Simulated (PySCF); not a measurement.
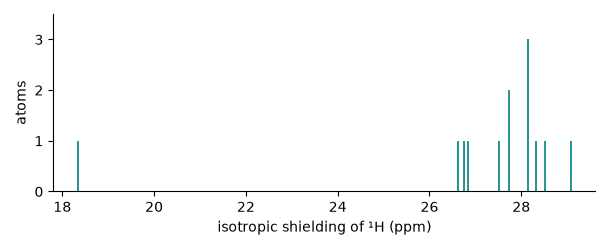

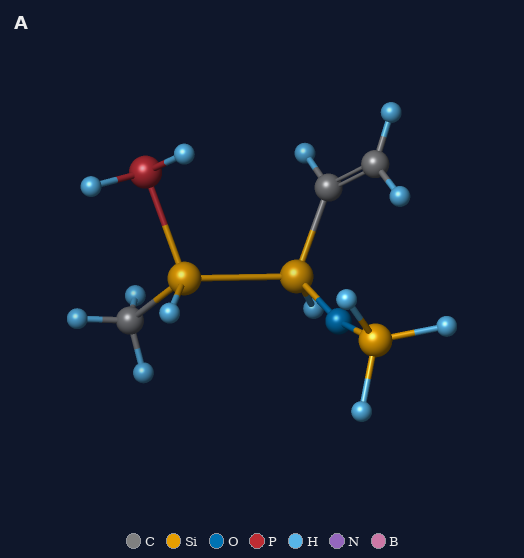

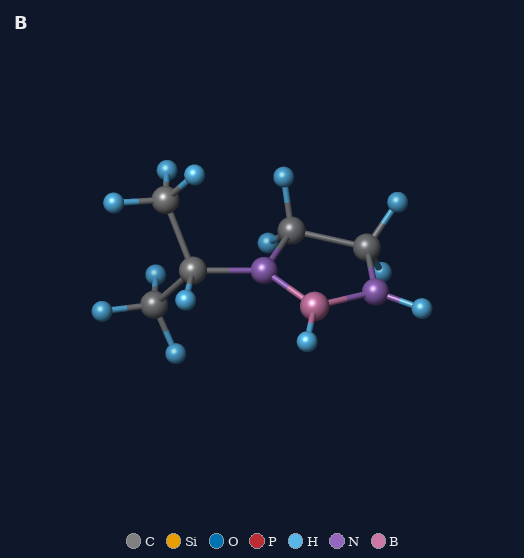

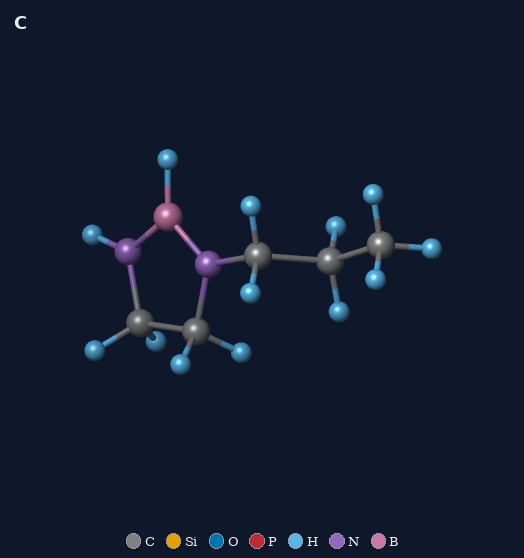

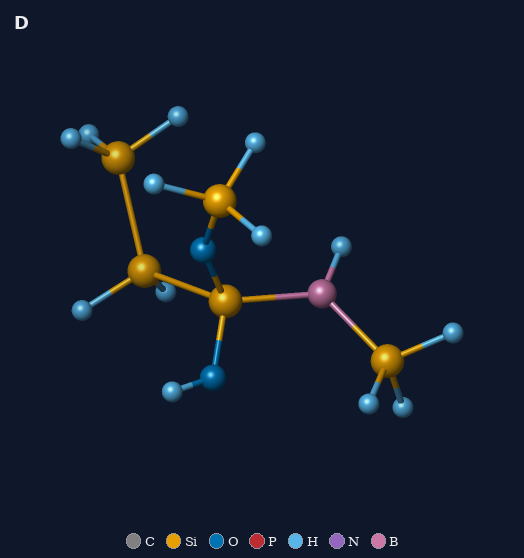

The sticks are computed shieldings of one of the molecules, for one fixed geometry (GFN2-xTB) with near-equal lines merged to their mean. Low shielding means a high chemical shift. Method: GIAO PBE0/pcSseg-1 NMR shielding, non-relativistic, gas phase (PySCF 2.14.0).

> Match the spectrum to a structure.

D, `O[Si@](B[SiH3])(O[SiH3])[SiH2][SiH3]`. Its 13 H atoms give lines at 18.34, 26.62, 26.75, 26.83, 27.52, 27.74 (2 atoms), 28.14 (3 atoms), 28.32, 28.52, 29.08 ppm.

The geometry is semi-empirical. Around B, P, Si such bond lengths and angles can be off by a tenth of an ångström or more and by several degrees, and values that hang on the shape move with them.

Run times: 4 timed runs behind this (PBE0/pcSseg-1 NMR shielding; inputs of 21 atoms) took 44 to 67 s of wall time each, on one thread of Arm Neoverse N1 or Intel Xeon 6975P-C. The hosts were shared, so the times are rough.
